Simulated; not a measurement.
## Single-point calculation of LiNbO₃

LiNbO₃ (Pm-3m, 5 atoms in the cell), computed with DFT r2SCAN, scalar-relativistic, plane waves, PAW, no spin polarisation.

The structure was made by swapping elements on the sites of another compound; it need not be a known phase. It belongs to a series of runs on one base structure; here: cubic perovskite type (Pm-3m, No. 221). Figures and captions count atoms from 1; the log counts them from 0 in places.

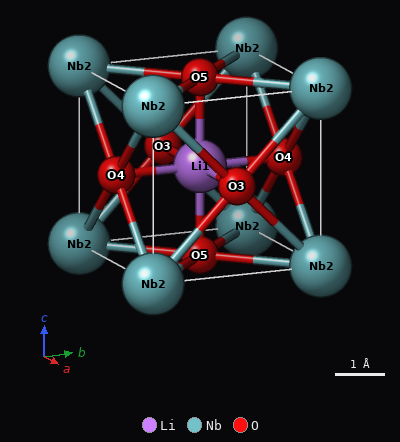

**Figure 1.** The structure as given in the input (ball-and-stick view of the cell of the calculation, seen slightly off an axis; atoms are numbered from 1 in the order of the input). An atom can appear more than once, as a periodic image.

## Results in brief

- outcome: converged
- space group (tolerance 0.01 Å): Pm-3m (221)
- electrons treated: 34
- free energy: −6471.3751 eV
- Fermi energy: 8.826 eV
- gap on the k-point mesh: none (metallic)
- pressure: −35.95 GPa
- largest force (length of the vector): under 0.001 eV/Å
- hardware: 1 thread of Intel Xeon (Sapphire Rapids), 32 GiB of memory available, shared host
- wall time: 3.8 s
- peak memory: 0.51 GiB

## Notes

The cell is under a tension of 36 GPa at this level, so it is not at its equilibrium volume.

## Input file
```yaml
crystal:
  lattice:
    - [3.738964624, 0.0, 0.0]
    - [0.0, 3.738964624, 0.0]
    - [0.0, 0.0, 3.738964624]
  atoms:
    - { symbol: Li, position: [0.5, 0.5, 0.5] }
    - { symbol: Nb, position: [0.0, 0.0, 0.0] }
    - { symbol: O, position: [0.0, 0.5, 0.5] }
    - { symbol: O, position: [0.5, 0.0, 0.5] }
    - { symbol: O, position: [0.5, 0.5, 0.0] }
basis:
  ecutwfc: 500
kpoints:
  mp_grid: { grid: [6, 6, 6] }
hamiltonian:
  xc: r2scan
scf:
  occupations: { method: gaussian, width: 0.1 }
  lower_state_search: "off"
output:
  forces: true
  stress: true
  eigenvalues: true
```

Command:
```bash
dft run input.yaml --threads 1 --pin off --max-ram 3072MiB --backend cpu --events-out ev --progress --plain --runs-dir out
```

## The program's output
```
Engine: dft, x86_64-unknown-linux-gnu
Pseudopotentials: kind: paw
Pseudopotential: Li, paw, valence charge 3, recommended cutoff 500 eV (meta_gga), Li.paw
Pseudopotential: Nb, paw, valence charge 13, recommended cutoff 500 eV (meta_gga), Nb.paw
Pseudopotential: O, paw, valence charge 6, recommended cutoff 500 eV (meta_gga), O.paw
Functional definition: r2SCAN
  parameter k0 = 0.174
  parameter k1 = 0.065
  parameter a1 = 4.9479
  exchange = r2scan_x(k0 = k0, k1 = k1, a1 = a1)
  correlation = r2scan_c
Crystal: 5 atoms, lattice volume = 52.270 Å³
Basis set: ecut = 500 eV, 1357 PW (Γ), exchange–correlation on 120×120×120 points (64 copies of the dense FFT grid, shifted against one another)
Bands: 22, of which v1, the nominal top of the filled ones, is band 17 counted from 1 (16 counted from 0)
Symmetry: 48 space group operations
Space group: Pm-3m (ITA 221), of the structure as read, at distance tolerance 3.7e-5 Å
k-points: 20 of 216
Non-local potential: Li, projectors of the file, l = 0: 3, l = 1: 2, l = 2: 1
Non-local potential: Nb, projectors of the file, l = 0: 3, l = 1: 2, l = 2: 2, l = 3: 1
Non-local potential: O, projectors of the file, l = 0: 2, l = 1: 2, l = 2: 1
PAW form: soft (Blöchl's): semilocal exchange-correlation on the pseudo side does not see the compensation charge
PAW frozen core: Nb, regenerated for the run's functional (the file was generated under x = pbe(κ = 0.804, μ = 0.2195149727645171), c = pbe(β = 0.06672455060314922))
PAW frozen core: O, regenerated for the run's functional (the file was generated under x = pbe(κ = 0.804, μ = 0.2195149727645171), c = pbe(β = 0.06672455060314922))
PAW one-centre angular grid: Li, 302 points (default); XC on 327 of its mesh's 2665 points in the sphere
PAW one-centre angular grid: Nb, 590 points (default); XC on 160 Gauss nodes
PAW one-centre angular grid: O, 302 points (default); XC on 160 Gauss nodes
Initial density: superposition of atomic densities (neutral atoms: chi_scale 0, normalization atom), corrected by the library's trained network
Initial wavefunctions: pseudopotential atomic-orbital guess
Functional: x = r2scan, c = r2scan; τ floored in thin density (d = 2e-4 eV/Å³)
SCF iter   1: F=-6468.657798 eV  HF=-6471.618050 eV  |F-HF|=2.96e0  |Δ(HF+E_count)|=         —  Δρ=5.91e-2  dr2=3.43e0  dr2_τ=5.24e-1  ethr=1.77e-3  ⟨swp⟩=5.3  Hψ=1839  notcnv=0
preconditioner: auto → Resta (q_TF=auto, 2.540 Å⁻¹)  ε∞=10.4  [insulator: Δε(μ)=0.240 eV  Ē_g=8.190 eV  σ=0.100 eV  W_gap=0.83  n_scr=18 (ndim 8)  ℏωp=25.2 eV  f_vac=0.000  D(μ)=0.48/eV (n_scr^D=0)  ε∞_Penn≈10.4]
SCF iter   2: F=-6456.153303 eV  HF=-6472.079986 eV  |F-HF|=1.59e1  |Δ(HF+E_count)|=   4.62e-1  Δρ=1.43e-1  dr2=1.75e1  dr2_τ=1.81e0  ethr=1.77e-3  ⟨swp⟩=5.8  Hψ=3539  notcnv=0  defer=5  recentre
automatic band count: the SCF goes on with 27 bands, as 22 were too few: the levels above may hold too much charge
preconditioner: auto → Kerker (q_TF=auto, 2.540 Å⁻¹)  [metal: Δε(μ)=0.006 eV  Ē_g=12.778 eV  σ=0.100 eV  W_gap=0.03  n_scr=18 (ndim 8)  ℏωp=25.2 eV  f_vac=0.000  D(μ)=7.85/eV (n_scr^D=122)]
SCF iter   3: F=-6470.783387 eV  HF=-6471.456687 eV  |F-HF|=6.73e-1  |Δ(HF+E_count)|=   6.23e-1  Δρ=2.73e-2  dr2=7.55e-1  dr2_τ=3.37e-2  ethr=1.77e-3  ⟨swp⟩=2.6  Hψ=1087  notcnv=0  defer=71
SCF iter   4: F=-6471.305511 eV  HF=-6471.382783 eV  |F-HF|=7.73e-2  |Δ(HF+E_count)|=   7.39e-2  Δρ=1.33e-2  dr2=8.93e-2  dr2_τ=8.48e-3  ethr=1.77e-3  ⟨swp⟩=2.0  Hψ=750  notcnv=0  defer=75
SCF iter   5: F=-6471.358110 eV  HF=-6471.376922 eV  |F-HF|=1.88e-2  |Δ(HF+E_count)|=   5.86e-3  Δρ=4.84e-3  dr2=2.19e-2  dr2_τ=1.89e-3  ethr=2.63e-4  ⟨swp⟩=1.0  Hψ=545  notcnv=0  defer=75
SCF iter   6: F=-6471.368140 eV  HF=-6471.375752 eV  |F-HF|=7.61e-3  |Δ(HF+E_count)|=   1.17e-3  Δρ=2.91e-3  dr2=8.65e-3  dr2_τ=9.27e-5  ethr=6.45e-5  ⟨swp⟩=1.0  Hψ=545  notcnv=0  defer=75
SCF iter   7: F=-6471.374466 eV  HF=-6471.375174 eV  |F-HF|=7.09e-4  |Δ(HF+E_count)|=   5.78e-4  Δρ=8.65e-4  dr2=7.98e-4  dr2_τ=9.96e-6  ethr=2.55e-5  ⟨swp⟩=1.0  Hψ=545  notcnv=0  defer=75
SCF iter   8: F=-6471.375082 eV  HF=-6471.375119 eV  |F-HF|=3.63e-5  |Δ(HF+E_count)|=   5.56e-5  Δρ=2.07e-4  dr2=4.12e-5  dr2_τ=7.78e-7  ethr=2.35e-6  ⟨swp⟩=1.0  Hψ=545  notcnv=0  defer=75
SCF iter   9: F=-6471.375096 eV  HF=-6471.375115 eV  |F-HF|=1.96e-5  |Δ(HF+E_count)|=   3.09e-6  Δρ=1.57e-4  dr2=2.16e-5  dr2_τ=1.07e-6  ethr=1.21e-7  ⟨swp⟩=1.0  Hψ=509  notcnv=0  defer=75
SCF iter  10: F=-6471.375114 eV  HF=-6471.375114 eV  |F-HF|=6.62e-8  |Δ(HF+E_count)|=   1.33e-6  Δρ=1.06e-5  dr2=8.82e-8  dr2_τ=5.56e-9  ethr=2.94e-10  ⟨swp⟩=9.0  Hψ=2458  notcnv=0
SCF 1 converged in 10 iterations: F = -6471.375114 eV  dr2 = 8.82e-8
  greatest PAW one-centre occupation: 1.000 electrons in one spin orbital (limit 2), on the Nb atom at site 1 (counted from 0), in its partial waves of l = 0
```

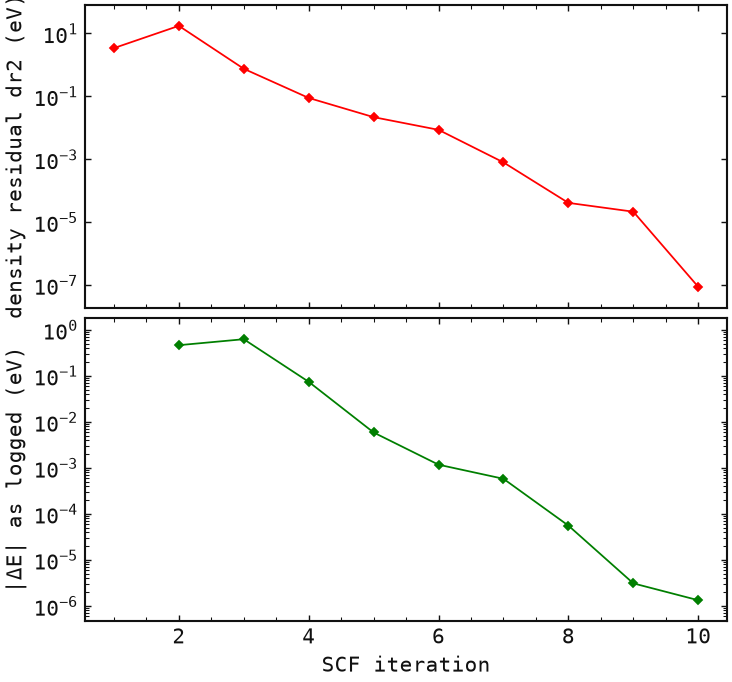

**Figure 2.** Convergence of the self-consistent field: density residual dr2 and size of the energy change against the SCF iteration. The residual comes down, with one marked jump up, by a factor of about 5, at step 2.

```
SCF converged after 10 iterations
Free energy (F): -6471.375114 eV
Harris-Foulkes:  -6471.375114 eV  (|F-HF|=6.62e-8)
Internal energy: -6471.361237 eV  (E = F + TS)
E sigma→0 (E₀):  -6471.368175 eV
Entropy (-TS):   -0.013878 eV (-2.776 meV/atom)
Fermi energy:    8.825572 eV
--- Per-component energies (eV) ---
  E_band       = -261.004230
  E_kinetic    = 916.686431
  E_local      = -1673.779269  (includes V_loc(G=0)·N_el)
  E_nonlocal   = 226.033932
  E_hartree    = 509.591209
  E_xc         = -392.421716
  E_vxc        = -556.927196  (∫ρ·V_xc dr)
  E_paw        = -3586.956292  (= ΣΔE_a)
  E_vpaw       = -227.807842  (= ΣTr[D̂ρ^β])
  E_aug_tail   = 0.002517  (compensation charges beyond the density's cutoff)
  E_vtau       = 35.601281  (kinetic-family band-sum trace: ∫τ·v_τ [+ j·A + Jᵃ·Aᵃ] dr)
  E_ewald      = -2470.229795
  E_core_change = -0.288253  (= ΣΔE_core)
  E_smearing   = -0.013878  (= −TS)
  E_closure    = 0.000000  (closes the sum)
  Σ components = -6471.375114   (vs F -6471.375114, Δ=0.00e0)
--- Forces (eV/Å), atoms counted from 1 ---
  atom   1  Li     0.00000000     0.00000000     0.00000000
  atom   2  Nb    -0.00000000     0.00000000     0.00000000
  atom   3  O      0.00000000     0.00000000     0.00000000
  atom   4  O      0.00000000    -0.00000000     0.00000000
  atom   5  O      0.00000000     0.00000000     0.00000000
  max |Σ_I F_I| component: 5.48e-29 eV/Å
--- Stress (GPa, compression-positive) ---
      -35.947797       0.000000       0.000000
        0.000000     -35.947797       0.000000
        0.000000       0.000000     -35.947797
  P = ⅓ Tr σ = -35.9478 GPa (-359.478 kbar)
--- Band table (eV; the first three rows and the last of 20) ---
  k-point 0: bands = ["-50.6447", "-33.6109", "-25.6675", "-25.6675", "-25.6675", "-10.0190", "-8.0861", "-8.0861", "4.7003", "4.7003", "4.7003", "7.3726", "7.3726", "7.3726", "8.0732", "8.0732", "8.6820", "8.6820", "8.6820", "9.0329", "9.0329", "9.0329", "12.6746", "25.0380", "25.0380", "25.4320", "25.4320"]
  k-point 1: bands = ["-50.6440", "-33.6102", "-25.6818", "-25.6661", "-25.6661", "-9.9016", "-8.2282", "-8.0650", "4.6739", "4.6739", "4.8292", "6.3382", "6.9732", "6.9732", "8.1501", "8.4394", "8.5097", "8.5097", "9.0516", "9.2165", "9.7730", "9.7730", "13.4617", "22.6041", "24.8067", "24.8067", "25.2842"]
  k-point 2: bands = ["-50.6427", "-33.6088", "-25.7104", "-25.6634", "-25.6634", "-9.5832", "-8.5944", "-8.0222", "4.5673", "4.5673", "5.0799", "5.4240", "6.6891", "6.6891", "7.6481", "8.1548", "8.1548", "8.9006", "9.0893", "10.3551", "10.8373", "10.8373", "15.1451", "19.6951", "23.8076", "23.8076", "25.8948"]
  k-point 19: bands = ["-50.6368", "-33.6021", "-25.7068", "-25.7068", "-25.7068", "-8.8171", "-8.8171", "-8.8171", "4.4835", "4.4835", "4.4835", "4.8697", "8.6909", "8.6909", "8.6909", "8.9130", "8.9130", "9.1762", "9.1762", "9.1762", "9.6117", "9.6117", "15.2716", "21.8981", "21.8981", "21.8981", "24.1348"]
```

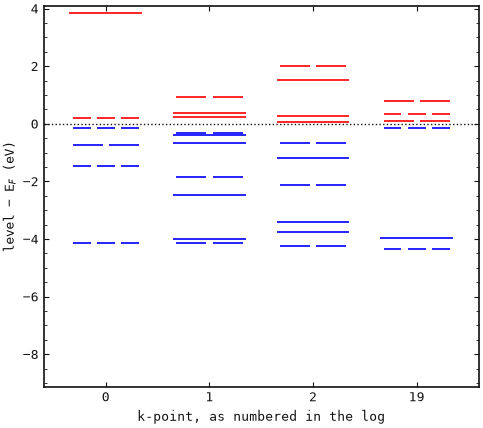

**Figure 3.** Kohn–Sham levels near the Fermi level (dotted) at the few k-points that the log prints; levels within 0.02 eV of each other stand side by side. The system is metallic on the full mesh.
